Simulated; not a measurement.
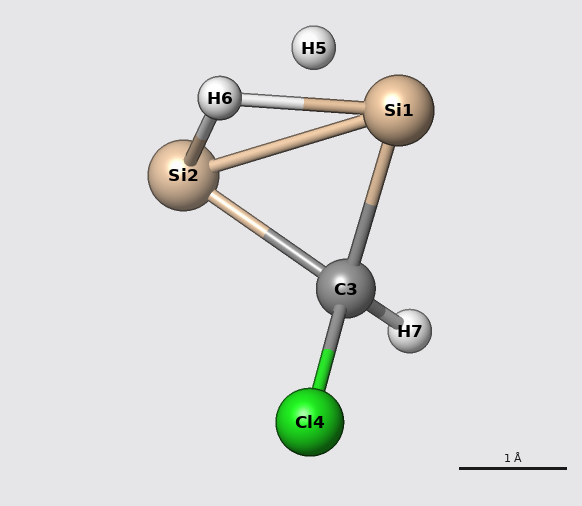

Atoms carry their numbers in the input. Computed geometry: PBE0-D4/def2-TZVP optimisation. No frequency run is at hand to confirm it as a minimum.

Give these bond angles: Si2–Si1–C3, Si2–Si1–H6, C3–Si1–H6, Si1–C3–Si2, Si1–C3–Cl4, Si1–C3–H7, Cl4–C3–H7, Si1–H6–Si2.

| angle | degrees |
| --- | --- |
| Si2–Si1–C3 | 50.5 |
| Si2–Si1–H6 | 45.0 |
| C3–Si1–H6 | 83.2 |
| Si1–C3–Si2 | 78.9 |
| Si1–C3–Cl4 | 113.2 |
| Si1–C3–H7 | 118.7 |
| Cl4–C3–H7 | 110.9 |
| Si1–H6–Si2 | 90.0 |

Run time: the PBE0-D4/def2-TZVP run behind this (7 atoms in its input) took 35 s (wall time) on 2 threads of Arm Neoverse V2. The host was shared, and the program was a development build.
